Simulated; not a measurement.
# doublet [AlH3]− at 6 levels

Wanted: a comparison of 6 runs (U-wB97M-V/3-21G, UCAM-B3LYP/3-21G, U-wB97M-V/6-31G*, UBHLYP/6-31G*, UCCSDT(Q)/6-31G*, FCI/6-31G*) of doublet [AlH3]−. 

Program for the calculation: unnamed code.

### 1 The system as given

The species is [AlH3]− (4 atoms), meant as a doublet with charge -1. As SMILES of the parent species, `[H][Al]([H])[H]`. The shape comes from GFN2-xTB, which is rough for such elements, and wasn't checked as a minimum. That shape belongs to the parent species and isn't relaxed for this state.

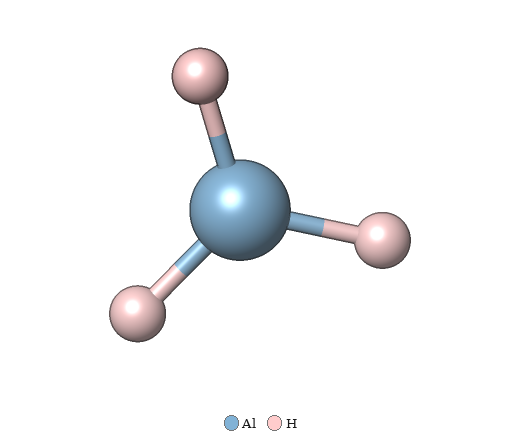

Viewed from a chosen angle; aluminium light blue, hydrogen pink.

### 2 The energy at U-wB97M-V/3-21G (run 1)

The input, molecule.yaml:

```yaml
crystal:
  periodic: [false, false, false]
  atoms:
    - {symbol: Al, position_ang: [-0.000010, -0.000020, 0.000020]}
    - {symbol: H, position_ang: [1.552650, -0.030520, 0.014610]}
    - {symbol: H, position_ang: [-0.749810, 1.359840, -0.019120]}
    - {symbol: H, position_ang: [-0.802830, -1.329300, 0.004480]}
basis:
  gaussian: {orbitals: 3-21G.json}
accuracy: high
hamiltonian: {xc: {name: wB97M-V}}
total_charge: -1
magnetization: {spin_polarized: true, initial_magnetization: 1}
```

The basis set 3-21G is read from a file made from the Basis Set Exchange's data (not shown).

Run with:

```sh
$ dft run molecule.yaml --threads 1 --pin off --max-ram 2610MiB --events-out events.jsonl --progress --plain --runs-dir runs
```

Standard output:

```text
Warning: RAYON_NUM_THREADS=1 ignored (pool sized by the plan → 1); use --threads N
Functional definition: wB97M-V
  name "wB97M-V"
  parameter omega = 0.3/bohr
  parameter cx = 0.15
  parameter cx01 = 1.007
  parameter cx10 = 0.259
  parameter css00 = 0.443
  parameter css04 = -1.437
  parameter css10 = -4.535
  parameter css20 = -3.390
  parameter css43 = 4.278
  parameter cos00 = 1.000
  parameter cos10 = 1.358
  parameter cos20 = 2.924
  parameter cos21 = -8.812
  parameter cos60 = -1.390
  parameter cos61 = 9.142
  parameter b = 6.0
  parameter c = 0.01
  gx(w, u) = 1 - cx + cx01*u + cx10*w
  gss(w, u) = css00 + css04*u^4 + css10*w + css20*w^2 + css43*w^4*u^3
  gos(w, u) = cos00 + cos10*w + (cos20 + cos21*u)*w^2 + (cos60 + cos61*u)*w^6
  exchange = spin_sum(e_x_unif_sr(omega)*gx(b97_w, b97_u_x)) + cx*exact_x_sr(omega) + exact_x_lr(omega)
  correlation = spin_sum(e_c_pw_mod_same_spin*gss(b97_w, b97_u_same))
      + integral(e_c_pw_mod_opposite_spin*gos(b97_w_opposite, b97_u_opposite)) + vv10(b, c)
374 factors; integrals over basis functions are off by at most 2.8e-9 eV
161 factors; integrals over basis functions are off by at most 2.5e-9 eV
mean field evaluation 1: about -6606.4899 eV, gradient 4.6e0 eV
mean field evaluation 2: about -6606.7549 eV, gradient 1.2e0 eV
mean field evaluation 4: about -6606.7752 eV, gradient 8.0e-2 eV
mean field evaluation 8: about -6606.7764 eV, gradient 2.7e-3 eV
mean field evaluation 16: about -6606.7764 eV, gradient 7.2e-8 eV
mean field -6606.77636340 eV, -242.7945531212 hartree, gradient 7.2e-8 eV, S^2 0.751442; 0 other end points of the search recorded, 0 dependent functions left out
reference -6606.77636699 eV, -242.7945532530 hartree; 9, 8 occupied and 10, 11 virtual orbitals, 374 factors
Total energy: -6606.77636699 eV, -242.7945532530 hartree
```

It took 11 s on 1 thread of Arm Neoverse V2, shared host; peak memory 0.4 GiB.

### 3 A single-point energy at UCAM-B3LYP/3-21G (run 2)

The input, run.yaml:

```yaml
crystal:
  periodic: [false, false, false]
  atoms:
    - symbol: Al
      position_ang: [-0.000010, -0.000020, 0.000020]
    - symbol: H
      position_ang: [1.552650, -0.030520, 0.014610]
    - symbol: H
      position_ang: [-0.749810, 1.359840, -0.019120]
    - symbol: H
      position_ang: [-0.802830, -1.329300, 0.004480]
basis:
  gaussian:
    orbitals: 3-21G.json
total_charge: -1
magnetization:
  spin_polarized: true
  initial_magnetization: 1
hamiltonian:
  xc: {name: CAM-B3LYP}
accuracy: high
```

The basis set 3-21G is read from a file made from the Basis Set Exchange's data (not shown).

Run with:

```sh
$ dft run run.yaml --threads 1 --pin off --max-ram 2610MiB --events-out events.jsonl --progress --plain --runs-dir runs
```

Standard output:

```text
Warning: RAYON_NUM_THREADS=1 ignored (pool sized by the plan → 1); use --threads N
Functional definition: CAM-B3LYP
  name "CAM-B3LYP"
  parameter alpha = 0.19
  parameter beta = 0.46
  parameter omega = 0.33/bohr
  parameter ac = 0.81
  exchange = (1 - alpha - beta)*b88_x + beta*b88_x_sr(omega) + alpha*exact_x + beta*exact_x_lr(omega)
  correlation = (1 - ac)*vwn5_c + ac*lyp_c
374 factors; integrals over basis functions are off by at most 2.8e-9 eV
176 factors; integrals over basis functions are off by at most 1.8e-9 eV
mean field evaluation 1: about -6607.4419 eV, gradient 4.1e0 eV
mean field evaluation 2: about -6607.6312 eV, gradient 1.2e0 eV
mean field evaluation 4: about -6607.6451 eV, gradient 3.4e-1 eV
mean field evaluation 8: about -6607.6478 eV, gradient 2.8e-3 eV
mean field evaluation 16: about -6607.6478 eV, gradient 2.9e-7 eV
mean field -6607.64776975 eV, -242.8265767138 hartree, gradient 2.0e-8 eV, S^2 0.753161; 0 other end points of the search recorded, 0 dependent functions left out
reference -6607.64778580 eV, -242.8265773038 hartree; 9, 8 occupied and 10, 11 virtual orbitals, 374 factors
Total energy: -6607.64778580 eV, -242.8265773038 hartree
```

It took 1.4 s on 1 thread of Arm Neoverse V2, shared host; peak memory 0.11 GiB.

Run 3 isn't shown in full; the table further down has it.

### 4 The energy at UBHLYP/6-31G(d) (spherical functions) (run 4)

The input, in.yaml:

```yaml
crystal:
  periodic: [false, false, false]
  atoms:
    - {symbol: Al, position_ang: [-0.000010, -0.000020, 0.000020]}
    - {symbol: H, position_ang: [1.552650, -0.030520, 0.014610]}
    - {symbol: H, position_ang: [-0.749810, 1.359840, -0.019120]}
    - {symbol: H, position_ang: [-0.802830, -1.329300, 0.004480]}
basis:
  gaussian:
    orbitals: 6-31G_st_-spherical.json
total_charge: -1
magnetization:
  spin_polarized: true
  initial_magnetization: 1
hamiltonian:
  xc: {name: BHLYP}
accuracy: high
```

The basis set 6-31G* is read from a file made from the Basis Set Exchange's data (not shown).

Run with:

```sh
$ dft run in.yaml --threads 1 --pin off --max-ram 2610MiB --events-out events.jsonl --progress --plain --runs-dir runs
```

Standard output:

```text
Warning: RAYON_NUM_THREADS=1 ignored (pool sized by the plan → 1); use --threads N
Functional definition: BHLYP
  name "BHLYP"
  parameter a = 0.5
  exchange = (1 - a)*b88_x + a*exact_x
  correlation = lyp_c
453 factors; integrals over basis functions are off by at most 3.6e-9 eV
mean field evaluation 1: about -6643.8909 eV, gradient 4.1e0 eV
mean field evaluation 2: about -6644.0610 eV, gradient 1.0e0 eV
mean field evaluation 4: about -6644.1000 eV, gradient 4.2e-1 eV
mean field evaluation 8: about -6644.1029 eV, gradient 2.4e-3 eV
mean field evaluation 16: about -6644.1029 eV, gradient 6.6e-7 eV
mean field -6644.10292531 eV, -244.1662789703 hartree, gradient 4.9e-8 eV, S^2 0.753519; 0 other end points of the search recorded, 0 dependent functions left out
reference -6644.10294750 eV, -244.1662797859 hartree; 9, 8 occupied and 15, 16 virtual orbitals, 453 factors
Total energy: -6644.10294750 eV, -244.1662797859 hartree
```

It took 1.6 s on 1 thread of Arm Neoverse V2, shared host; peak memory 0.11 GiB.

Run 5 isn't shown in full; the table further down has it.

### 5 A single-point energy at FCI/6-31G(d) (spherical functions) (run 6)

The input, job.yaml:

```yaml
basis:
  gaussian: {orbitals: 6-31G_st_-spherical.json}
crystal:
  periodic: [false, false, false]
  atoms:
    - symbol: Al
      position_ang: [-0.000010, -0.000020, 0.000020]
    - symbol: H
      position_ang: [1.552650, -0.030520, 0.014610]
    - symbol: H
      position_ang: [-0.749810, 1.359840, -0.019120]
    - symbol: H
      position_ang: [-0.802830, -1.329300, 0.004480]
total_charge: -1
magnetization: {spin_polarized: true, initial_magnetization: 1}
correlation: {method: fci, frozen_orbitals: {Al: 5, H: 0}}
accuracy: high
```

The basis set 6-31G* is read from a file made from the Basis Set Exchange's data (not shown).

Run with:

```sh
$ dft run job.yaml --threads 1 --pin off --max-ram 2610MiB --events-out events.jsonl --progress --plain --runs-dir runs
```

Standard output:

```text
Warning: RAYON_NUM_THREADS=1 ignored (pool sized by the plan → 1); use --threads N
Functional definition: HF
  name "HF"
  exchange = exact_x
  correlation = 0
453 factors; integrals over basis functions are off by at most 3.6e-9 eV
mean field evaluation 1: about -6627.7470 eV, gradient 6.8e0 eV
mean field evaluation 2: about -6627.7786 eV, gradient 6.9e0 eV
mean field evaluation 4: about -6628.4022 eV, gradient 6.4e-1 eV
mean field evaluation 8: about -6628.4142 eV, gradient 1.5e-4 eV
mean field -6628.41417860 eV, -243.5897281631 hartree, gradient 3.9e-8 eV, S^2 0.762996; 0 other end points of the search recorded, 0 dependent functions left out
mean field evaluation 16: about -6628.2998 eV, gradient 4.0e-1 eV
5 core orbitals not correlated: weight in the atoms' cores, before any rotation towards them, 1.000 or more for the frozen orbitals, at most 0.000 for the correlated occupied ones
reference -6628.35536462 eV, -243.5875667890 hartree; 4, 3 occupied and 15, 16 virtual orbitals, 453 factors
state -6630.65995291 eV, -243.6722588468 hartree
Total energy: -6630.65995291 eV, -243.6722588468 hartree
```

Run time: 20 s. Hardware: 1 thread of Arm Neoverse V2, shared host; peak memory 0.47 GiB.

### 6 Overview of the runs

| run | level | frozen core orbitals | energy (Eh) | ⟨S²⟩ | wall time |
| --- | --- | --- | --- | --- | --- |
| 1 | U-wB97M-V/3-21G | – | -242.794553 | 0.751 | 11 s |
| 2 | UCAM-B3LYP/3-21G | – | -242.826577 | 0.753 | 1.4 s |
| 3 | U-wB97M-V/6-31G* (spherical functions) | – | -244.133810 | 0.752 | 14 s |
| 4 | UBHLYP/6-31G* (spherical functions) | – | -244.166280 | 0.754 | 1.6 s |
| 5 | UCCSDT(Q)/6-31G* (spherical functions) | 5 | -243.672254 | 0.763 | 0.99 s |
| 6 | FCI/6-31G* (spherical functions) | 5 | -243.672259 | – | 20 s |

### 7 Results

| quantity | value |
| --- | --- |
| run 6: total energy | -243.67226 Eh |
| run 6: correlation energy (5 core orbitals frozen) | -84.7 mEh |

Against full CI in this basis: UCCSDT(Q) +0.0 mEh. Totals of different functionals can't be ranked against each other. All runs together took 48 s, the longest 20 s.
